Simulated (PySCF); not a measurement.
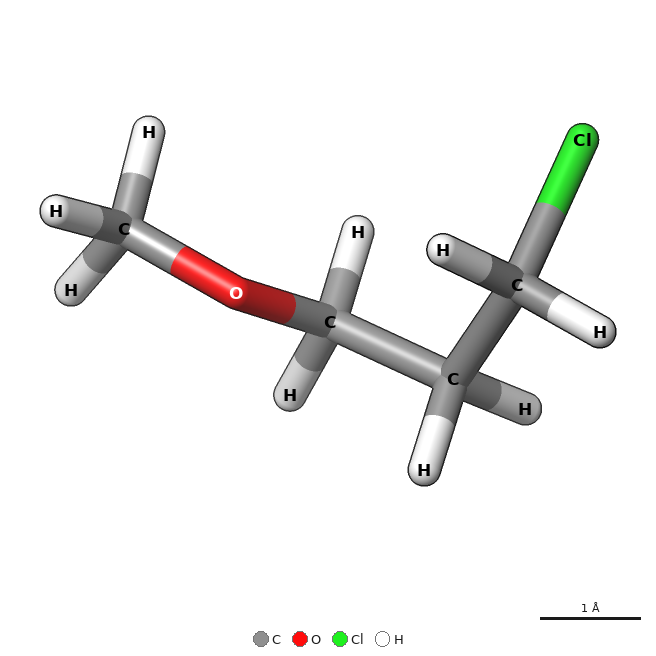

Rendered structure (stick style).

The computed structure is the end point of a PBE0-D3(BJ)/def2-SVP optimisation. No frequency run is at hand to confirm it as a minimum.

Identify the structure.

It has 15 atoms: 4 carbon, 9 hydrogen, 1 chlorine and 1 oxygen (C4H9ClO). As SMILES it reads `COCCCCl`. It has no ring. Among its groups: ether, C–Cl bond. The point group is C1. Coordination: 4 C tetrahedral; 1 O bent.

More results for the same structure follow; atom numbers are the same in all pictures, views and colours differ.

### Shape

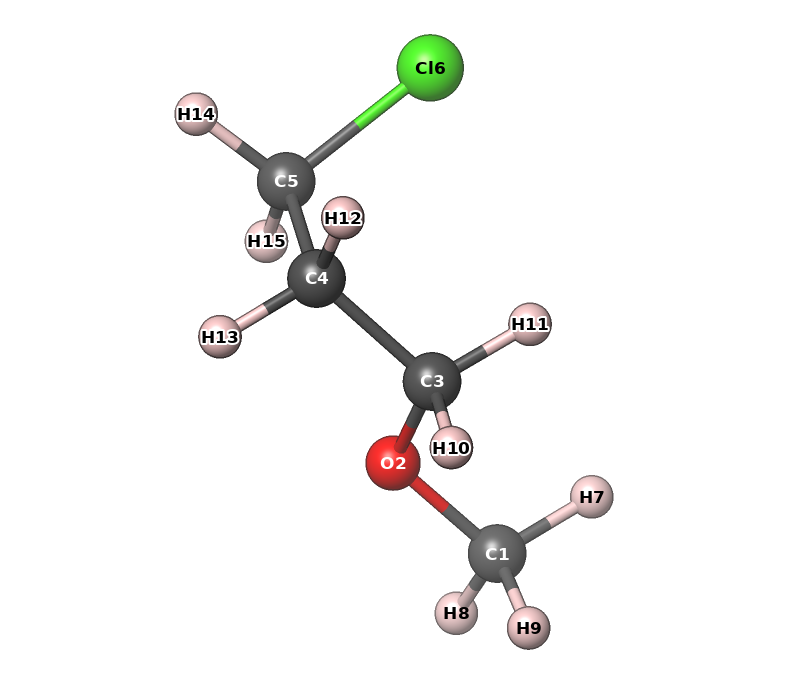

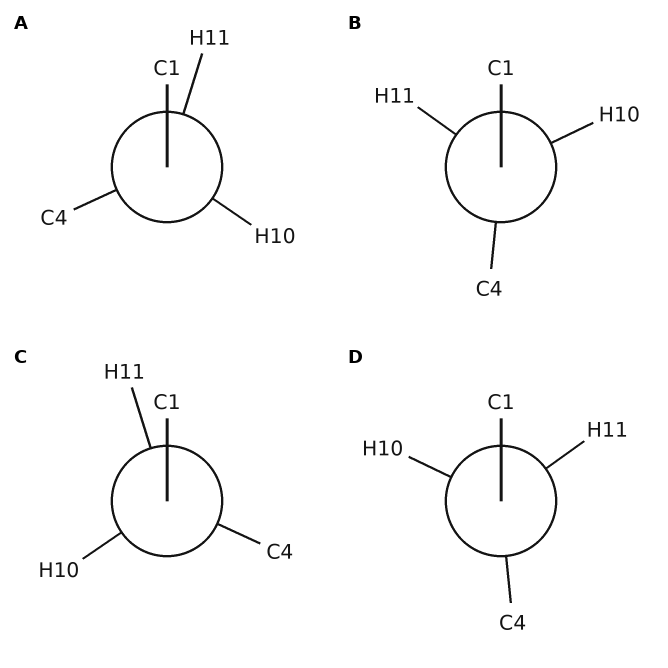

Distant atoms are faded towards the background colour. Bonds that would overlap in a projection are set slightly apart. No frequency run is at hand to confirm it as a minimum.

**Which Newman projection shows the view along O2–C3, with O2 in front?**

D. The torsion angle C1–O2–C3–C4 is 175°, antiperiplanar (anti).

### NMR shielding

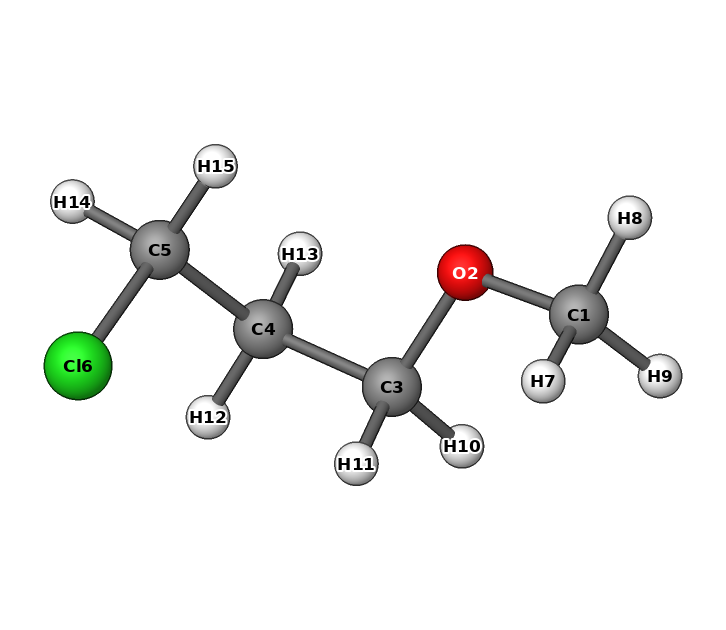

The questions are on isotropic NMR shieldings of the H atoms. No frequency run is at hand to confirm it as a minimum. Method: GIAO PBE0/pcSseg-1 NMR shielding, non-relativistic, IEF-PCM acetonitrile (PySCF 2.14.0).

Give the isotropic NMR shieldings of the H atoms atom by atom.

```tsv
atom	σ (ppm)
H7	28.02
H8	27.51
H9	27.95
H10	27.94
H11	27.84
H12	29.69
H13	29.29
H14	27.57
H15	27.43
```

### Charges

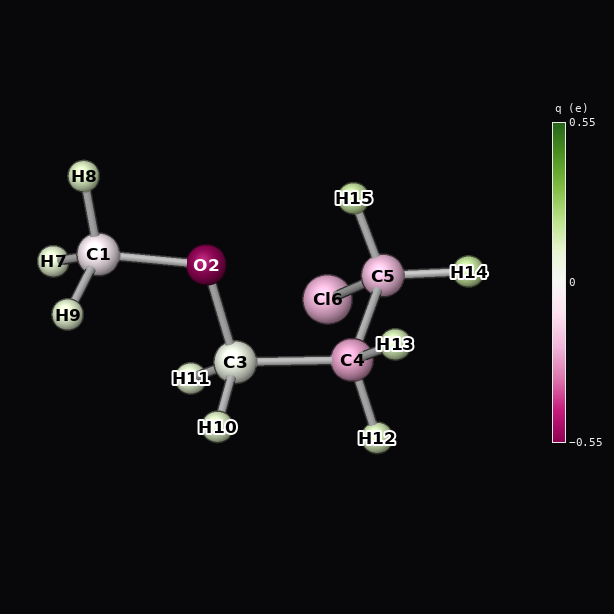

Atoms are coloured by their Mulliken charges. No frequency run is at hand to confirm it as a minimum. Method: PBE0/pcSseg-1 in acetonitrile (IEF-PCM) (PySCF 2.14.0).

List the Mulliken charges.

| atom | value (e) |
| --- | --- |
| C1 | −0.05 |
| O2 | −0.54 |
| C3 | 0.04 |
| C4 | −0.25 |
| C5 | −0.20 |
| Cl6 | −0.22 |
| H7 | 0.10 |
| H8 | 0.13 |
| H9 | 0.10 |
| H10 | 0.12 |
| H11 | 0.11 |
| H12 | 0.14 |
| H13 | 0.15 |
| H14 | 0.18 |
| H15 | 0.17 |

### Dipole moment

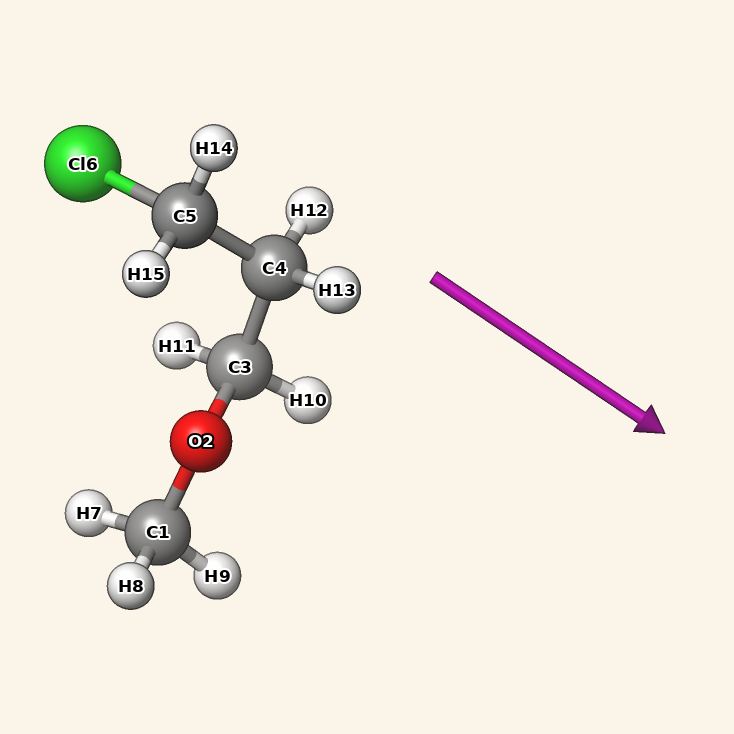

The arrow beside the molecule shows the direction of the dipole moment, from the negative to the positive end (its length means nothing). No frequency run is at hand to confirm it as a minimum. Level of theory: B3LYP/def2-SVPD in chloroform (IEF-PCM) (PySCF 2.14.0).

**How large is the dipole moment?**

2.29 D; it points from the side of Cl6 to the side of H9 (the outermost atoms at the two ends).

### Quadrupole coupling

No frequency run is at hand to confirm it as a minimum. Electric field gradients from the ground-state density, PBE0/pcSseg-1 in acetonitrile (IEF-PCM) (PySCF 2.14.0), non-relativistic apart from any core potentials.

Give the largest field-gradient component, the quadrupole coupling constant and the asymmetry for 17O at O2 (Q = −25.6 mb), 35Cl at Cl6 (Q = −81.7 mb), 2H at H7 (Q = 2.86 mb), 2H at H8 (Q = 2.86 mb).

```json
{"atom": "O2", "V_zz (a.u.)": "−1.981", "e²qQ/h (MHz)": "11.92", "η": "0.98"}
{"atom": "Cl6", "V_zz (a.u.)": "3.667", "e²qQ/h (MHz)": "−70.4", "η": "0.02"}
{"atom": "H7", "V_zz (a.u.)": "0.270", "e²qQ/h (MHz)": "0.181", "η": "0.09"}
{"atom": "H8", "V_zz (a.u.)": "0.288", "e²qQ/h (MHz)": "0.193", "η": "0.07"}
```

Mulliken values depend strongly on the basis set and can even reverse the polarity of a bond.

Wall-clock times with 15 atoms in the input: PBE0/pcSseg-1 NMR shielding, 41 s; TDDFT B3LYP/def2-SVPD, 53 s; PBE0-D3(BJ)/def2-SVP geometry optimisation, 60 s. They ran on one thread (processor not recorded). Each time covers all that its run computed.
